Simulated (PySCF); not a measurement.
**LaC (doublet): density, localisation and related maps**

```xyz
2

La    0.0000    0.0000   -0.1539
C     0.0000    0.0000    1.7821
```

Method: PySCF 2.14.0, PBE0/x2c-SVPall, spin-free X2C-1e, Gaussian nucleus, at a bond length of 1.936 Å.

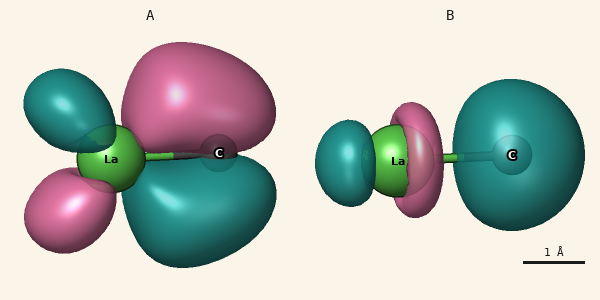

Figure 1. Two frontier β-spin orbitals, each drawn at the value that holds 80 % of its norm (teal and pink are the two phases), in no order; of a degenerate pair one member is drawn.

Name the orbitals and rank them from lowest to highest energy.

Answer. Orbital B: σ, occupied in this spin, −9.71 eV; mainly on C (70 %).
Orbital A: π, occupied in this spin, −4.08 eV; bonding, with no node between the atoms.

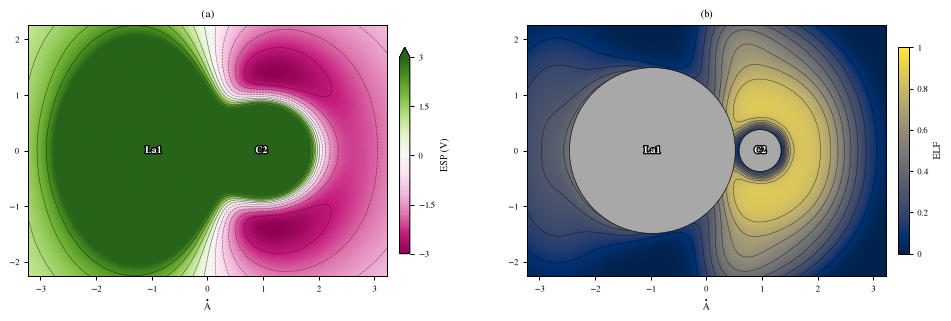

Figure 2. (a) electrostatic potential; (b) electron localisation function on a plane that holds the molecular axis. Grey discs cover the atomic cores in the ELF map.

Interpret the plot.

Answer.
- The plane passes through La and C nuclei.
- C–La (1.94 Å): the ELF peaks at about 0.65 in the valence shell of C, 0.6 Å from its nucleus, and is about 0.50 at the midpoint.
- In this plane, outside the dense part of the molecule, the potential is most negative (−3.0 V) near C2.

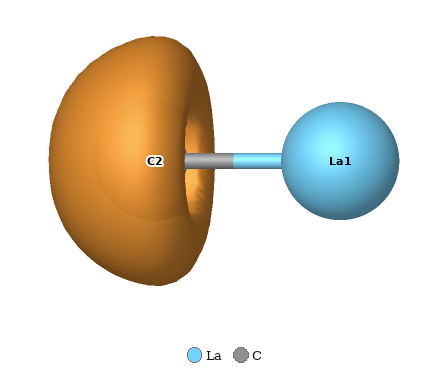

Figure 3. Isosurface of the electron localisation function at 0.8 (orange), seen from one side. Core shells and regions of very low density are left out.

Describe the localisation domains.

Answer. At this value the surface marks out one ring or bowl of non-bonding electrons around C.

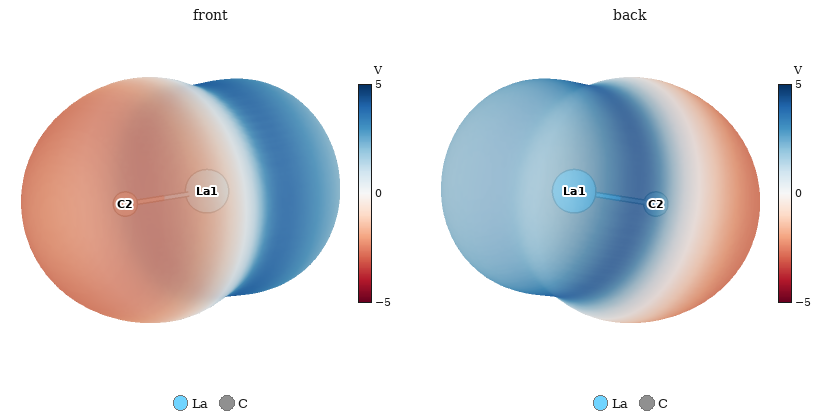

Figure 4. The electrostatic potential painted on the density surface at 0.002 e/bohr³, seen from the front and from behind; the colour scale runs from red (negative) to blue (positive).

Describe the electrostatic potential map.

Answer. The most negative region (about −2.5 V) lies over C2, the most positive (about +4.0 V) over La1.
